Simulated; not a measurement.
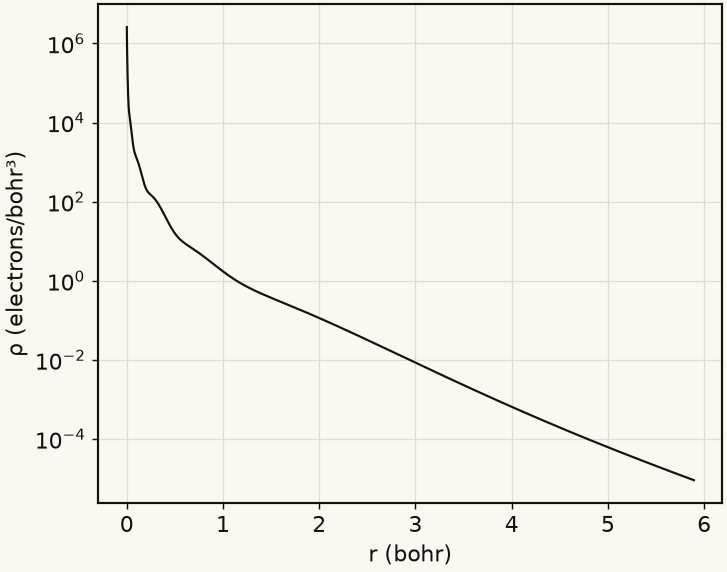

The U²⁺ ion in the configuration [Rn] 5f4 (high spin). Theory: scalar-relativistic Kohn-Sham, PBE, spin-polarised, spherical densities, finite nucleus (computed with the in-house radial solver).

```
Z 92
configuration [Rn] 5f4
relativity scalar-relativistic
functional pbe,pbe
spin polarised
nucleus finite rms 5.8571 fm
c 137.035999084
```

The plot shows the electron density ρ(r) on a logarithmic scale.

Describe it and give its main numbers.

The density falls from 2.6×10⁶ electrons/bohr³ at the inner end (r = 0.00055 bohr) to 0.001 at r = 3.83 bohr, a common measure of the size of an atom or ion. The steps in the slope mark the shells; the radial density has its minima at 0.017, 0.075 and 0.21 bohr.

Cost: the run behind this took 0.43 s on one thread (processor not recorded).
